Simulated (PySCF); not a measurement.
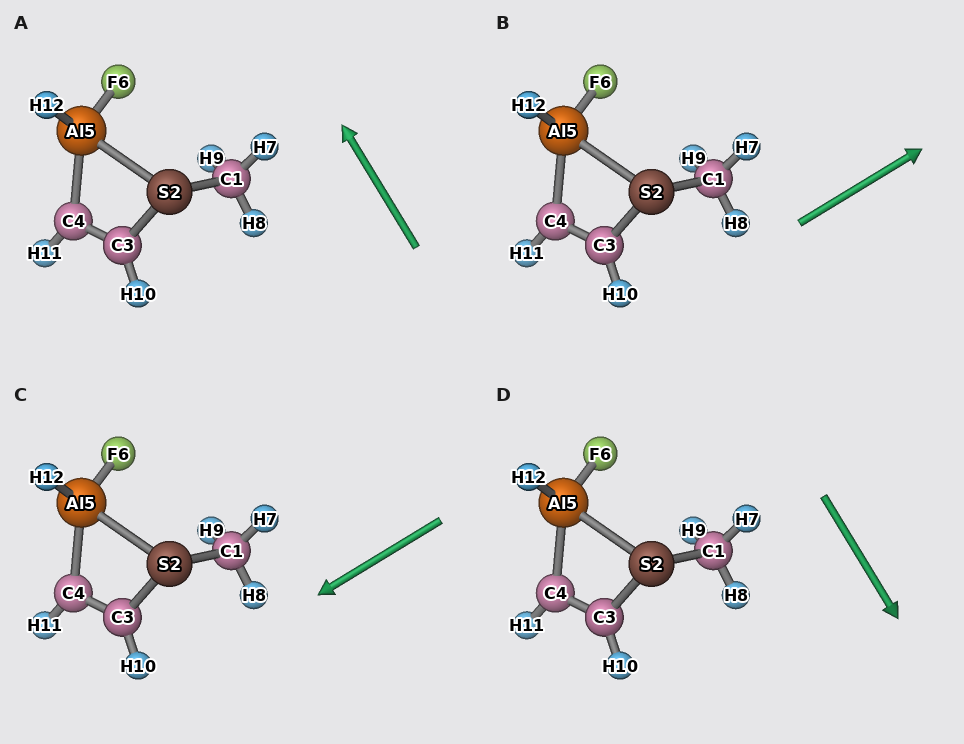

The same molecule four times, each with an arrow. The geometry was computed by an optimisation with GFN2-xTB. No frequency run is at hand to confirm it as a minimum. Method: B3LYP/def2-SVPD, gas phase (PySCF 2.14.0).

> Which arrow points along the dipole moment, from the negative to the positive end?

D. The dipole moment is 3.05 D; it points from the side of H12 to the side of H8, H10 (the outermost atoms at the two ends).

The geometry is semi-empirical. Around Al such bond lengths and angles can be off by a tenth of an ångström or more and by several degrees, and values that hang on the shape move with them.

The TDDFT B3LYP/def2-SVPD run behind this (12 atoms in its input) took 45 s of wall time on one thread of Arm Neoverse V1, with a peak memory of 0.71 GiB. The host was shared, so the time is rough.
